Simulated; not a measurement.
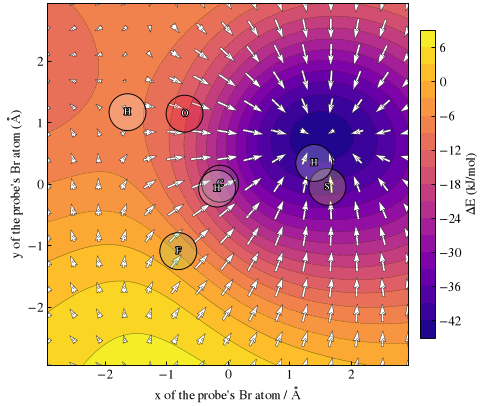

Energy landscape of CH₃FOS (SMILES OC(F)S) with the probe Br-. The probe is moved over a plane parallel to the molecule's main plane, 3.67 Å above it. First axis: x of the probe's Br atom. Second axis: y of the probe's Br atom. Nothing is relaxed (molecule and probe rigid). The grid has 15 × 15 points. Points are written as (first, second). Energies: kJ/mol, counted from molecule and probe far apart, each relaxed in its own basis (no counterpoise correction). Method: RKS PBE0-D4/def2-SVPD.

Drawn: filled contours, dots at the grid points, arrows along the force (downhill), their lengths compressed, labelled circles for the molecule's atoms, projected on the plane. Between grid points the surface is interpolated. 

Describe this landscape.

Answer. The lowest grid point is at (1.68 Å, 0.84 Å) [nearest 1 H at 2.37 Å], −43.5 kJ/mol from molecule and probe far apart, each relaxed in its own basis (no counterpoise correction). No other kind of well shows on this grid. The highest grid point, (−1.26 Å, −2.94 Å), lies 50.6 kJ/mol above the lowest. Fitted over the points near the minimum, the curvatures are about 0.13 and 0.22 eV/Å² along the soft and the stiff direction.

The values on the grid:

| y of the probe's Br atom ↓, x of the probe's Br atom → | −2.94 | −2.52 | −2.10 | −1.68 | −1.26 | −0.84 | −0.42 | 0.00 | 0.42 | 0.84 | 1.26 | 1.68 | 2.10 | 2.52 | 2.94 |
| --- | --- | --- | --- | --- | --- | --- | --- | --- | --- | --- | --- | --- | --- | --- | --- |
| 2.94 | −9.5 | −8.9 | −8.1 | −7.4 | −6.9 | −7.0 | −7.8 | −9.4 | −11.3 | −13.2 | −14.5 | −15.1 | −14.8 | −13.8 | −12.3 |
| 2.52 | −10.1 | −9.5 | −8.7 | −7.9 | −7.7 | −8.2 | −9.9 | −12.6 | −15.7 | −18.6 | −20.5 | −21.2 | −20.6 | −19.0 | −16.7 |
| 2.10 | −10.4 | −9.8 | −9.0 | −8.3 | −8.3 | −9.6 | −12.4 | −16.5 | −21.1 | −25.1 | −27.7 | −28.4 | −27.4 | −25.0 | −21.7 |
| 1.68 | −10.4 | −9.8 | −9.0 | −8.5 | −8.9 | −11.0 | −15.1 | −20.8 | −26.8 | −31.9 | −35.0 | −35.6 | −34.1 | −30.9 | −26.7 |
| 1.26 | −9.9 | −9.3 | −8.6 | −8.4 | −9.4 | −12.3 | −17.6 | −24.6 | −31.8 | −37.5 | −40.7 | −41.1 | −39.2 | −35.6 | −30.8 |
| 0.84 | −9.0 | −8.5 | −7.9 | −8.0 | −9.5 | −13.2 | −19.3 | −27.0 | −34.6 | −40.4 | −43.3 | −43.5 | −41.6 | −38.0 | −33.2 |
| 0.42 | −7.7 | −7.2 | −6.8 | −7.1 | −9.0 | −13.0 | −19.4 | −27.2 | −34.5 | −39.7 | −42.2 | −42.3 | −40.7 | −37.7 | −33.3 |
| 0.00 | −6.0 | −5.5 | −5.2 | −5.6 | −7.5 | −11.6 | −17.7 | −24.9 | −31.5 | −36.0 | −38.1 | −38.2 | −37.1 | −34.8 | −31.2 |
| −0.42 | −4.0 | −3.4 | −3.1 | −3.5 | −5.2 | −8.8 | −14.2 | −20.5 | −26.3 | −30.3 | −32.2 | −32.5 | −31.9 | −30.3 | −27.5 |
| −0.84 | −2.0 | −1.3 | −0.8 | −1.0 | −2.4 | −5.3 | −9.7 | −15.0 | −19.9 | −23.4 | −25.3 | −26.0 | −25.8 | −24.7 | −22.7 |
| −1.26 | 0.0 | 0.7 | 1.3 | 1.4 | 0.5 | −1.7 | −5.1 | −9.3 | −13.3 | −16.4 | −18.4 | −19.3 | −19.4 | −18.8 | −17.4 |
| −1.68 | 1.6 | 2.5 | 3.2 | 3.4 | 2.9 | 1.4 | −1.0 | −4.2 | −7.3 | −10.0 | −11.8 | −12.9 | −13.3 | −13.1 | −12.2 |
| −2.10 | 3.0 | 3.9 | 4.6 | 5.0 | 4.8 | 3.9 | 2.2 | −0.1 | −2.4 | −4.5 | −6.2 | −7.2 | −7.8 | −7.9 | −7.5 |
| −2.52 | 4.1 | 4.9 | 5.7 | 6.1 | 6.2 | 5.6 | 4.5 | 3.0 | 1.3 | −0.3 | −1.6 | −2.6 | −3.3 | −3.6 | −3.6 |
| −2.94 | 4.9 | 5.7 | 6.4 | 6.9 | 7.1 | 6.8 | 6.2 | 5.2 | 4.0 | 2.8 | 1.8 | 0.9 | 0.2 | −0.2 | −0.5 |

The whole map (225 points run) took 30 min on 1 thread of Intel(R) Xeon(R) 6975P-C (Granite Rapids), on a shared host.
